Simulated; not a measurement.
# Mg/GaN/Zr, plane by plane

A film of GaN between Mg and Zr, with empty space beyond the electrodes. The atoms were relaxed with PBE.

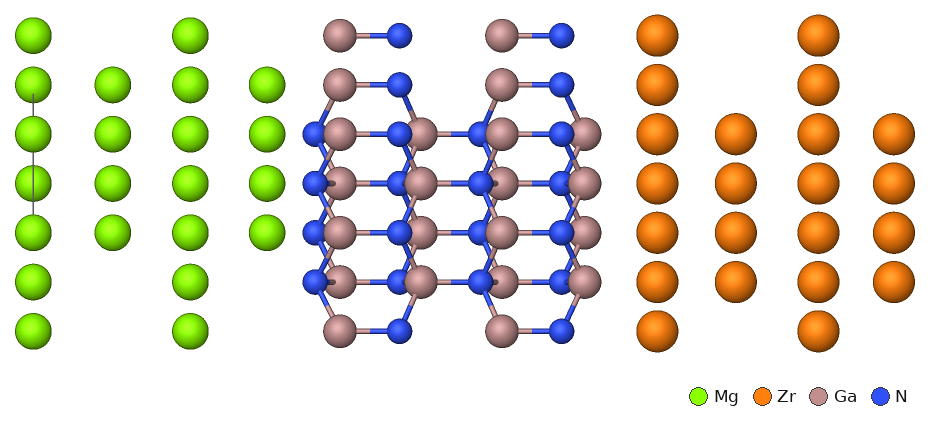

GaN has the wurtzite structure here. Left to right the picture shows four planes of Mg, eight planes that each hold Ga or N, and four planes of Zr. From its first to its last plane the GaN film measures 8.76 Å. Next to it the electrodes' nearest planes stand 1.56 Å away on the left and 2.37 Å on the right. To share one net in the plane, the materials are stretched (+) or compressed (−) along the interface: Mg by +0.5 %, GaN by −0.5 % and Zr by −0.8 %.

| plane | atoms | distance to the next (Å) |
| --- | --- | --- |
| 1 | 1 Mg | 2.58 |
| 2 | 1 Mg | 2.52 |
| 3 | 1 Mg | 2.49 |
| 4 | 1 Mg | 1.56 |
| 5 | 1 N | 0.81 |
| 6 | 1 Ga | 1.94 |
| 7 | 1 N | 0.69 |
| 8 | 1 Ga | 1.94 |
| 9 | 1 N | 0.70 |
| 10 | 1 Ga | 1.94 |
| 11 | 1 N | 0.75 |
| 12 | 1 Ga | 2.37 |
| 13 | 1 Zr | 2.55 |
| 14 | 1 Zr | 2.69 |
| 15 | 1 Zr | 2.45 |
| 16 | 1 Zr |  |

Run time: 82 s on 4 threads of Arm Neoverse N1, shared host (relaxation of atoms, PBE, MgZrGaN, 16 atoms, k-mesh 8×8×1, cutoff 420 eV).
